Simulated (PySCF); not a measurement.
**C$_{5}$H$_{6}$Cl$_{3}$NZr (SMILES N[c-]12->[Zr+]345([Cl])([Cl])([Cl])<-[cH]([cH]->3[cH]->41)[cH]->52): density, localisation and related maps**

```xyz
16

Zr    0.5760    0.0024   -1.3520
C    -0.8946   -0.0107    0.6969
N    -2.2595   -0.0238    0.5632
C    -0.0408   -1.1478    0.7491
C     1.2993   -0.6934    0.8942
C     1.2856    0.7152    0.8928
C    -0.0634    1.1428    0.7481
H    -2.6836    0.8182    0.1937
H    -2.6673   -0.8728    0.1913
H    -0.3670   -2.1854    0.7068
H     2.1829   -1.3269    0.9608
H     2.1565    1.3664    0.9570
H    -0.4092    2.1740    0.7034
Cl    2.8097    0.0016   -2.1097
Cl   -0.4775    1.8656   -2.3648
Cl   -0.4815   -1.8592   -2.3645
```

Geometry: PBE0-D3(BJ)/def2-SVP; core potentials replace the inner electrons of Zr.

Level of theory: B3LYP/def2-SVPD, SCF density, gas phase, scalar-relativistic core potentials on the heavy atoms in PySCF.

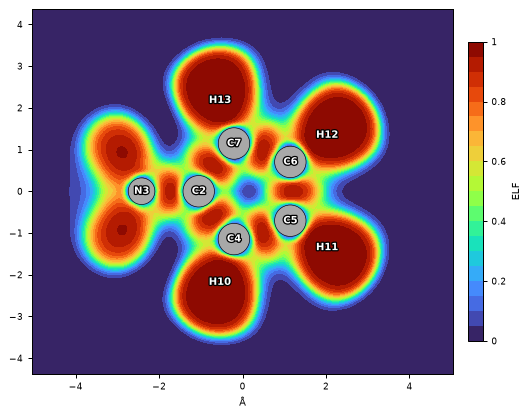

Figure 1. ELF on the plane of atoms C4, C2 and C7. Grey discs cover the atomic cores.

> Interpret the plot.

The plane passes through C, N and H nuclei.
C–N (1.37 Å): the ELF peaks at about 0.95 between the atoms: a covalent bond.
C–C (1.41 Å): the ELF peaks at about 0.95 between the atoms (a covalent bond).
C–H (1.09 Å): the ELF climbs to about 1 towards the hydrogen, as it does in any bond to H (a covalent bond by its length).

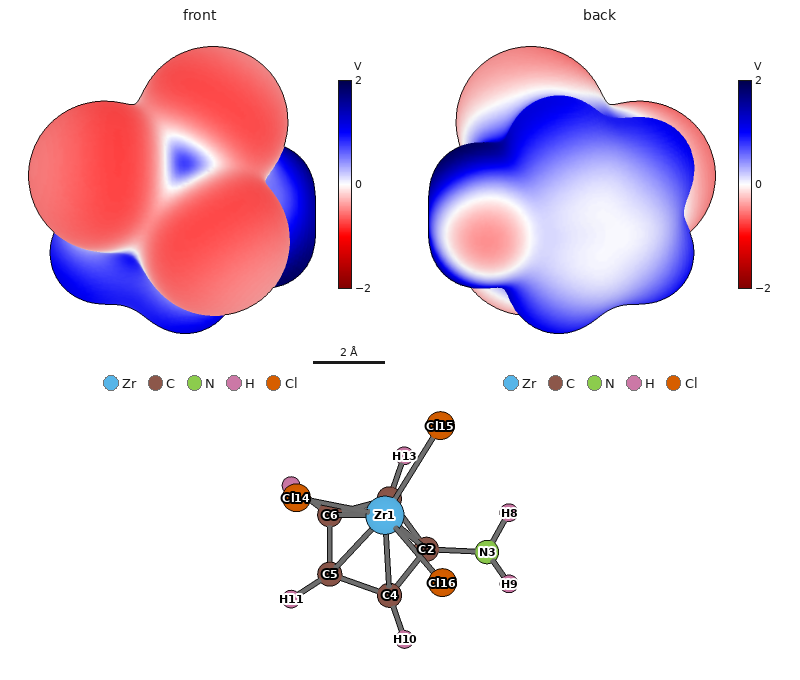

Figure 2. The electrostatic potential painted on the density surface at 0.001 e/bohr³, seen from the front and from behind; red is negative and blue positive. The bare structure is drawn below in the same view.

> Where is the surface potential most negative and most positive?

The most negative region (about −0.7 V, or −16 kcal/mol for a unit charge) lies over Cl14, Cl15 and Cl16, the most positive (about +1.8 V, or +42 kcal/mol for a unit charge) over H8 and H9.

> What dipole moment does the calculation give?

Its dipole moment is 4.40 D.

Time and hardware: the TDDFT B3LYP/def2-SVPD run behind this (16 atoms in its input) took 7.7 min on one thread of Arm Neoverse V1, with a peak memory of 1.6 GiB. The host was shared with other jobs, which can slow a run.
